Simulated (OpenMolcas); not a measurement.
# NSF3 (thiazyl trifluoride): a chain of runs

Aim: the energy (HF/ANO-S-MB), then a single-point energy (CASSCF(4,4)/ANO-S-VDZ), then a single-point energy (CASPT2(4,4)/ANO-S-VDZ) of NSF3 (thiazyl trifluoride). 

The results are computed with OpenMolcas 26.06.

## (1) The system as given

NSF3 has 5 atoms, charge 0, and is taken as a singlet. As SMILES, `N#S(F)(F)F`. The shape is that of a GFN2-xTB optimisation.

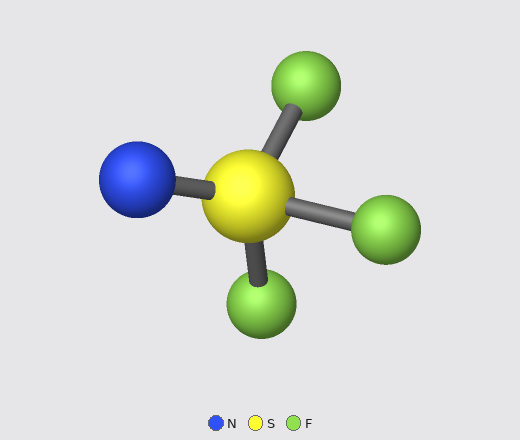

The structure, seen from a chosen angle (nitrogen blue, sulfur yellow, fluorine green).

## (2) A single-point energy at HF/ANO-S-MB (run 1)

Input file step1.input:

```
&gateway
 coord
 5
 bohr
 N     -0.67667313    -0.00886282     3.07299703
 S     -0.10072240    -0.00060471     0.46396556
 F      2.00341205    -1.83726733    -0.80090373
 F     -2.17046384    -0.62139864    -1.71299894
 F      0.94444732     2.46811460    -1.02305993
 basis = ANO-S-MB
 group = NoSym

&seward

&scf
 prorbitals = 0
```

Run with:

```bash
$ export MOLCAS_MEM=1860
$ pymolcas step1.input > step1.log
```

Standard output:

```text
--- Start Module: gateway ---
[...]
--- Stop Module: gateway /rc=_RC_ALL_IS_WELL_ ---
--- Start Module: seward ---
[...]
      Basis functions           29
--- Stop Module: seward /rc=_RC_ALL_IS_WELL_ ---
--- Start Module: scf ---
[...]
       Convergence after  11 Iterations
[...]
::    Total SCF energy                               -749.4489563661
[...]
      Total spin, S                                     0.0000000000
[...]
      Total electronic charge=   50.000000
      Total            charge=   -0.000000
[...]
      Dipole Moment (debye):
      Origin of the operator (angstrom)=    0.0107    0.0002   -0.0480
                   X=  1.5130E-01               Y=  4.6915E-03               Z= -6.6144E-01           Total=  6.7854E-01
      Quadrupole Moment (debye*angstrom):
[...]
--- Stop Module: scf /rc=_RC_ALL_IS_WELL_ ---
[...]
```

Run time: 1.9 s. Hardware: 1 thread of Arm Neoverse V2, shared host; peak memory 0.37 GiB.

## (3) The energy at CASSCF(4,4)/ANO-S-VDZ (run 2)

Input file step2.input:

```
&GATEWAY
  COORD
  5
  bohr
  N     -0.67667313    -0.00886282     3.07299703
  S     -0.10072240    -0.00060471     0.46396556
  F      2.00341205    -1.83726733    -0.80090373
  F     -2.17046384    -0.62139864    -1.71299894
  F      0.94444732     2.46811460    -1.02305993
  BASIS
  ANO-S-MB
  GROUP
  NoSym

&SEWARD

&RASSCF
  FILEORB
  $CurrDir/step1.ScfOrb
  SPIN
  1
  NACTEL
  4 0 0
  INACTIVE
  23
  RAS2
  4
  ORBLISTING
  Nothing
>>> COPY $Project.RunFile RUNFIL1
>>> COPY $Project.RasOrb INPORB

&GATEWAY
  COORD
  5
  bohr
  N     -0.67667313    -0.00886282     3.07299703
  S     -0.10072240    -0.00060471     0.46396556
  F      2.00341205    -1.83726733    -0.80090373
  F     -2.17046384    -0.62139864    -1.71299894
  F      0.94444732     2.46811460    -1.02305993
  BASIS
  ANO-S-VDZ
  GROUP
  NoSym

&SEWARD
>>> COPY $Project.RunFile RUNFIL2

&EXPBAS

&RASSCF
  FILEORB
  $Project.ExpOrb
  SPIN
  1
  NACTEL
  4 0 0
  INACTIVE
  23
  RAS2
  4
  ORBLISTING
  Nothing
```

Run with:

```bash
$ export MOLCAS_MEM=1860
$ pymolcas step2.input > step2.log
```

Standard output:

```text
--- Start Module: gateway ---
[...]
--- Stop Module: gateway /rc=_RC_ALL_IS_WELL_ ---
[...]
      Basis functions           29
[...]
      Number of active orbitals                  4
[...]
      Spin quantum number                      0.0
[...]
      Active orbitals                            4
[...]
      Number of CSFs                            20
[...]
      Number of root(s) required                 1
[...]
      Convergence after 22 iterations
[...]
      printout of CI-coefficients larger than  0.05 for root  1
      energy=    -749.532083
      conf/sym  1111     Coeff  Weight
             1  2200  -0.94701 0.89682
             6  2020   0.11312 0.01280
             8  2002   0.14138 0.01999
            10  udud  -0.20978 0.04401
            12  0220   0.13144 0.01728
            14  0202   0.05545 0.00307
[...]
      Natural orbitals and occupation numbers for root  1
      sym 1:   1.905927   1.881677   0.113515   0.098880
      ************************************************************************************************************************
      *                                                    Final results                                                     *
[...]
::    RASSCF root number  1 Total energy:   -749.53208312
[...]
      Basis functions           49
[...]
--- Start Module: expbas ---
[...]
--- Stop Module: expbas /rc=_RC_ALL_IS_WELL_ ---
--- Start Module: rasscf ---
[...]
      Convergence after 23 iterations
[...]
      Natural orbitals and occupation numbers for root  1
      sym 1:   1.928880   1.928900   0.071120   0.071100
      ************************************************************************************************************************
      *                                                    Final results                                                     *
[...]
::    RASSCF root number  1 Total energy:   -749.85287433
[...]
      Total electronic charge=   50.000000
      Total            charge=   -0.000000
[...]
      Dipole Moment (debye):
      Origin of the operator (angstrom)=    0.0107    0.0002   -0.0480
                   X= -2.0577E-01               Y= -1.8472E-03               Z=  9.5759E-01           Total=  9.7945E-01
      Quadrupole Moment (debye*angstrom):
[...]
--- Stop Module: rasscf /rc=_RC_ALL_IS_WELL_ ---
[...]
```

Run time: 5.4 s. Hardware: 1 thread of Arm Neoverse V2, shared host; peak memory 0.38 GiB.

## (4) The energy at CASPT2(4,4)/ANO-S-VDZ (ipea shift 0.25 Eh, pt2 variant SS) (run 3)

Input file step3.input:

```
>>> EXPORT MOLCAS_PRINT=2

&GATEWAY
  Coord
  5
  bohr
  N     -0.67667313    -0.00886282     3.07299703
  S     -0.10072240    -0.00060471     0.46396556
  F      2.00341205    -1.83726733    -0.80090373
  F     -2.17046384    -0.62139864    -1.71299894
  F      0.94444732     2.46811460    -1.02305993
  Basis=ANO-S-VDZ
  Group=NoSym

&SEWARD

&RASSCF
  FileOrb=$CurrDir/step2.RasOrb
  Spin=1
  Nactel=4 0 0
  Inactive=23
  Ras2=4
  OrbListing=Nothing

&CASPT2
  Imaginary=0.2
```

Run with:

```bash
$ export MOLCAS_MEM=1860
$ pymolcas step3.input > step3.log
```

Standard output:

```text
--- Start Module: gateway ---
[...]
--- Stop Module: gateway /rc=_RC_ALL_IS_WELL_ ---
[...]
      Basis functions           49
[...]
--- Start Module: rasscf ---
[...]
      Number of active orbitals                  4
[...]
      Spin quantum number                      0.0
[...]
      Active orbitals                            4
[...]
      Number of CSFs                            20
[...]
      Number of root(s) required                 1
[...]
      Convergence after  4 iterations
[...]
      printout of CI-coefficients larger than  0.05 for root  1
      energy=    -749.852874
      conf/sym  1111     Coeff  Weight
             1  2200   0.96488 0.93099
             8  2002  -0.14032 0.01969
            10  udud   0.12051 0.01452
            12  0220  -0.14035 0.01970
            15  uudd  -0.10645 0.01133
      Natural orbitals and occupation numbers for root  1
      sym 1:   1.928879   1.928900   0.071120   0.071101
      ************************************************************************************************************************
      *                                                    Final results                                                     *
[...]
::    RASSCF root number  1 Total energy:   -749.85287433
[...]
      Total electronic charge=   50.000000
      Total            charge=   -0.000000
[...]
      Dipole Moment (debye):
      Origin of the operator (angstrom)=    0.0107    0.0002   -0.0480
                   X= -2.0594E-01               Y= -1.7700E-03               Z=  9.5763E-01           Total=  9.7953E-01
      Quadrupole Moment (debye*angstrom):
[...]
--- Stop Module: rasscf /rc=_RC_ALL_IS_WELL_ ---
--- Start Module: caspt2 ---
[...]
      E2 (Variational):          -0.5374112882
      Total energy:            -750.3902856211
[...]
      Reference weight:           0.84004
[...]
::    CASPT2 Root  1     Total energy:   -750.39028562
[...]
--- Stop Module: caspt2 /rc=_RC_ALL_IS_WELL_ ---
[...]
```

Wall time 2.6 s (1 thread of Arm Neoverse V2, shared host); peak memory 0.38 GiB.

## (5) Summary of results

```
                                                    quantity          value
                            run 1, HF/ANO-S-MB: total energy  -749.44896 Eh
                           run 1, HF/ANO-S-MB: dipole moment         0.68 D
                             run 1, HF/ANO-S-MB: HOMO energy      -13.84 eV
                             run 1, HF/ANO-S-MB: LUMO energy        0.23 eV
                           run 1, HF/ANO-S-MB: HOMO–LUMO gap       14.07 eV
                  run 2, CASSCF(4,4)/ANO-S-VDZ: total energy  -749.85287 Eh
run 2, CASSCF(4,4)/ANO-S-VDZ: dipole moment (CASSCF density)         0.98 D
                  run 3, CASPT2(4,4)/ANO-S-VDZ: total energy  -750.39029 Eh
run 3, CASPT2(4,4)/ANO-S-VDZ: dipole moment (CASSCF density)         0.98 D
```

**Reading.** Mulliken charges (run 1, HF/ANO-S-MB) run from -0.60 on N1 to +1.71 on S2. Mulliken charges (run 2, CASSCF(4,4)/ANO-S-VDZ) run from -0.47 on N1 to +1.72 on S2; they depend strongly on the basis.
